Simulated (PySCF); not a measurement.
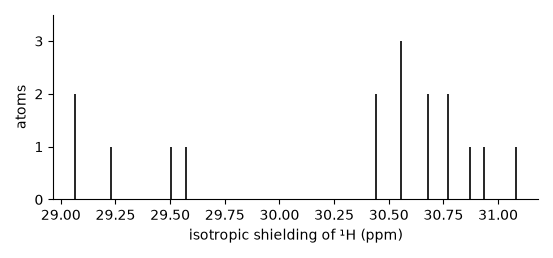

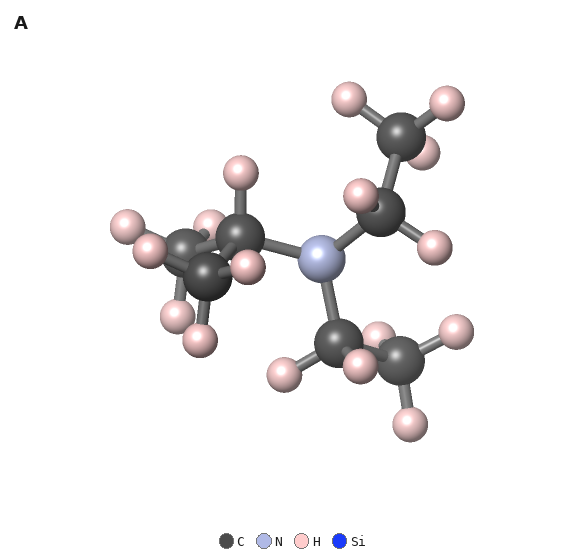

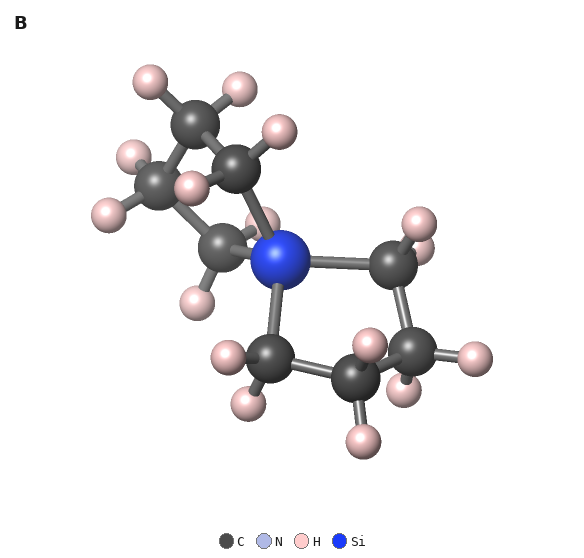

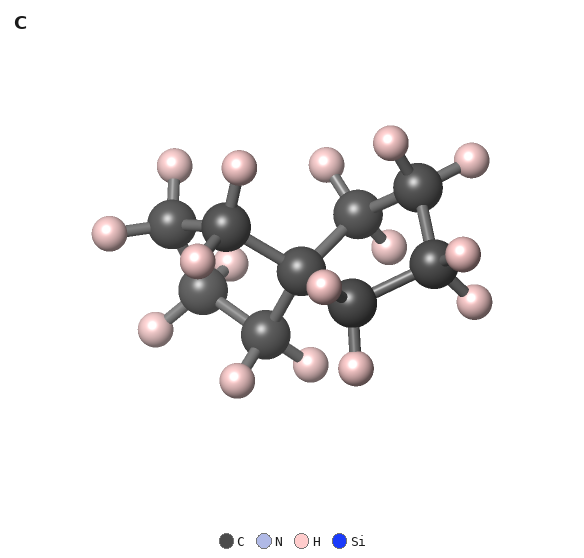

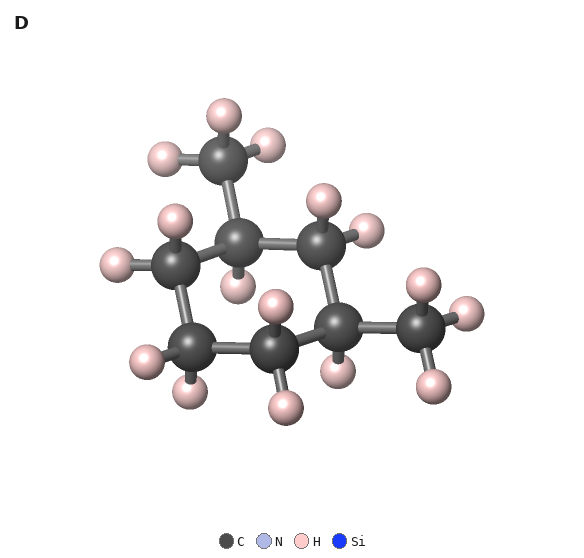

The sticks are computed shieldings of one of the molecules, for one fixed geometry (GFN2-xTB) with near-equal lines merged to their mean. Low shielding means a high chemical shift. Method: GIAO PBE0/pcSseg-1 NMR shielding, non-relativistic, gas phase (PySCF 2.14.0).

> Which molecule gives this pattern?

A, `CCN(CC)C(C)C`. Its 17 H atoms give lines at 29.07 (2 atoms), 29.23, 29.51, 29.57, 30.44 (2 atoms), 30.56 (3 atoms), 30.68 (2 atoms), 30.77 (2 atoms), 30.87, 30.93, 31.08 ppm.

Cost: 4 timed runs behind this (PBE0/pcSseg-1 NMR shielding; inputs of 24 to 25 atoms) took 31 to 74 s of wall time each, on one thread (processor not recorded).
